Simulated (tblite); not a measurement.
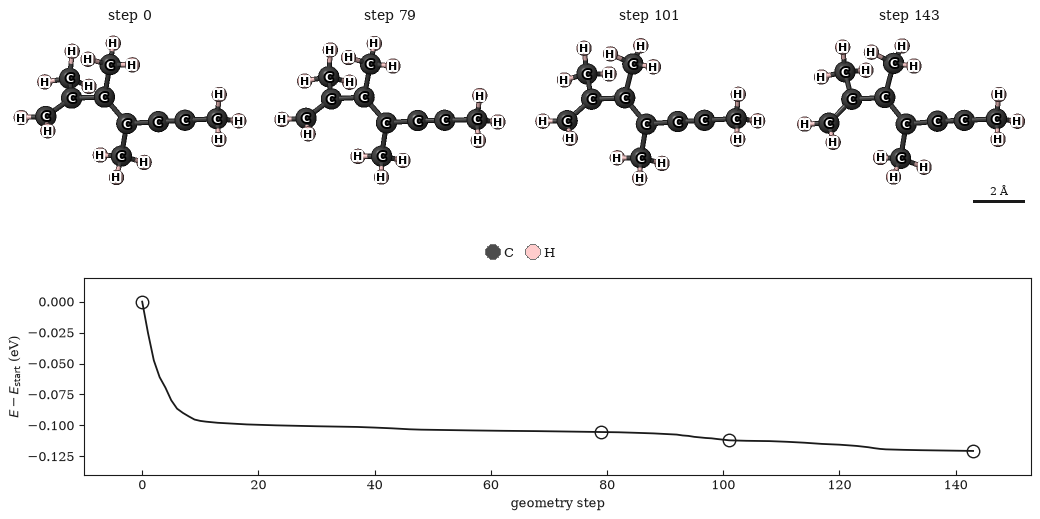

Frames of a relaxation of C₁₀H₁₄, marked on the history of the run. Style: ball-and-stick. Shown at a tilt.

The calculation used tblite 0.8.0, GFN2-xTB geometry optimisation, gas phase. 

**What happens along the run?**

The atom that moves furthest after the best rigid fit is an H atom (0.67 Å). By element the largest moves are H 0.67 Å, C 0.40 Å. Among the contacts that change: C–C 1.444 → 1.417 Å, C–H 1.097 → 1.078 Å, C–C 1.362 → 1.345 Å, C–C 1.494 → 1.502 Å. Bond angles that change, for instance: C–C–H 114.2° → 110.4°, C–C–C 124.6° → 121.3°, H–C–H 106.2° → 109.4°. Among other motions, groups turn about C–C by about 25°. After 143 geometry steps the energy has fallen by 0.121 eV. From step 0 to 79: an H atom moves most (0.27 Å), energy −0.105 eV. From step 79 to 101: H atoms move most (0.36 Å), energy −0.007 eV. From step 101 to 143: an H atom moves most (0.33 Å), energy −0.009 eV.

```json
{"step": "0", "E − E(0), eV": "0.0000"}
{"step": "1", "E − E(0), eV": "-0.0253"}
{"step": "2", "E − E(0), eV": "-0.0475"}
{"step": "3", "E − E(0), eV": "-0.0610"}
{"step": "4", "E − E(0), eV": "-0.0695"}
{"step": "5", "E − E(0), eV": "-0.0797"}
{"step": "6", "E − E(0), eV": "-0.0865"}
{"step": "7", "E − E(0), eV": "-0.0899"}
{"step": "8", "E − E(0), eV": "-0.0927"}
{"step": "9", "E − E(0), eV": "-0.0953"}
{"step": "10", "E − E(0), eV": "-0.0964"}
{"step": "17", "E − E(0), eV": "-0.0990"}
{"step": "24", "E − E(0), eV": "-0.1000"}
{"step": "31", "E − E(0), eV": "-0.1008"}
{"step": "38", "E − E(0), eV": "-0.1014"}
{"step": "45", "E − E(0), eV": "-0.1029"}
{"step": "52", "E − E(0), eV": "-0.1037"}
{"step": "59", "E − E(0), eV": "-0.1042"}
{"step": "66", "E − E(0), eV": "-0.1045"}
{"step": "73", "E − E(0), eV": "-0.1049"}
{"step": "80", "E − E(0), eV": "-0.1054"}
{"step": "87", "E − E(0), eV": "-0.1063"}
{"step": "94", "E − E(0), eV": "-0.1085"}
{"step": "101", "E − E(0), eV": "-0.1121"}
{"step": "108", "E − E(0), eV": "-0.1127"}
{"step": "115", "E − E(0), eV": "-0.1143"}
{"step": "122", "E − E(0), eV": "-0.1163"}
{"step": "129", "E − E(0), eV": "-0.1195"}
{"step": "136", "E − E(0), eV": "-0.1202"}
{"step": "143", "E − E(0), eV": "-0.1206"}
```
